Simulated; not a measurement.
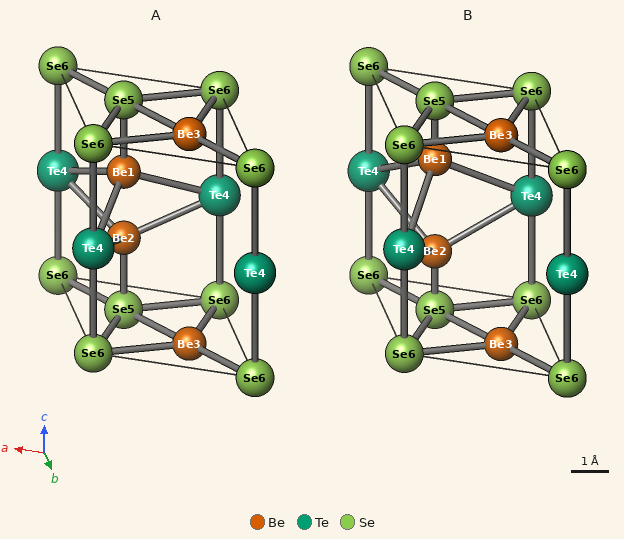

Two geometries of solid Be3TeSe2 (a generated structure, set up in P-6m2) (coarse preliminary run), drawn at one scale. One is the start of a relaxation, the other its converged end. The picture is a ball-and-stick view of the cell of the calculation, seen from a free direction.

The calculation used DFT PBE, scalar-relativistic, plane waves, PAW. (plane-wave cutoff 420 eV; k-point mesh 6 × 6 × 4; occupations gaussian; smearing width 0.1 eV; no spin polarisation; cell and atoms relaxed; force threshold 0.04 eV/Å; at most 70 steps)

> Which one is relaxed?

Structure A is the relaxed one. Over 5 accepted moves (6 points after the start) the energy falls by 2.380 eV per cell of the calculation. Largest force component: 6.6 eV/Å at the start, 0.0024 eV/Å at the end. Pressure: 5.86 GPa at the start and 0.07 GPa at the end. At 1 point the geometry stayed and the basis and grid were re-selected for the new cell (energy shift of 0.1 meV per cell of the calculation at most each time). The largest moves relative to the cell, 0.41 Å, are those of Be1 and Be2. Be1 goes along −c. Se and Te stay in place. The drawn cell changes as follows: a = b 4.687 → 4.651 Å (−0.8 %), c 6.461 → 6.489 Å (+0.4 %); the volume changes by −1.1 %. Some distances before and after: Be1–Se5 1.802 → 2.221 Å, Be1–Te4 3.060 → 2.874 Å, Be3–Se5 2.706 → 2.685 Å, Se5–Se6 2.706 → 2.685 Å. The space group stays P-6m2 (No. 187). The run took 66 s on 1 thread of Intel(R) Xeon(R) Processor @ 2.70GHz, on a shared host, peak memory 0.42 GiB.
